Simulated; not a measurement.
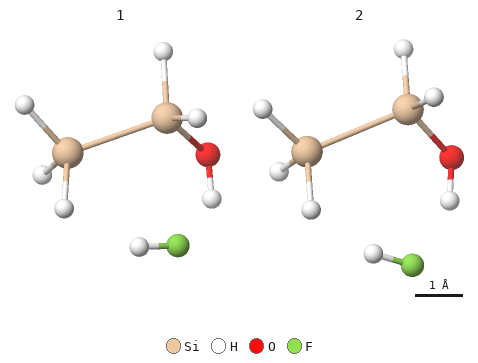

Two geometries of Si2H7OF, drawn at one scale. One is the start of a relaxation, the other its converged end. The picture is a ball-and-stick view, seen at a tilt.

Method: RKS PBE0-D4/def2-SVP. Set-up: no spin polarisation; force threshold 0.03 eV/Å; at most 50 steps.

Which one is relaxed?

Structure 2 is the relaxed one. The run was meant to prepare an end point of a later path (reaction) calculation, from a guessed geometry; whether the relaxed structure still is that end point isn't judged here. The atom that moves furthest after the best rigid fit is the F atom (0.48 Å). By element the largest moves are F 0.48 Å, H 0.45 Å, O 0.27 Å, Si 0.19 Å. Near-neighbour distances that change, for instance: Si–Si 2.261 → 2.357 Å, O–Si 1.665 → 1.659 Å, F–H 0.927 → 0.933 Å, H–O 0.964 → 0.968 Å. Bond angles that change, for instance: Si–Si–O 113.4° → 110.1°, Si–Si–H 106.7° → 109.3°, H–Si–O 105.3° → 107.7°. The energy falls by 3.14 kcal/mol in 10 accepted moves (11 points after the start). Largest force component: 1.3 eV/Å at the start, 0.012 eV/Å at the end. The line search rejected the trial step at point 7 of the run, counted from 0. The forces were under the threshold at step 8 (counted from 0), but the run went on from there. Cost: 27 s on 2 threads of Arm Neoverse V2, on a shared host, peak memory 0.2 GiB.
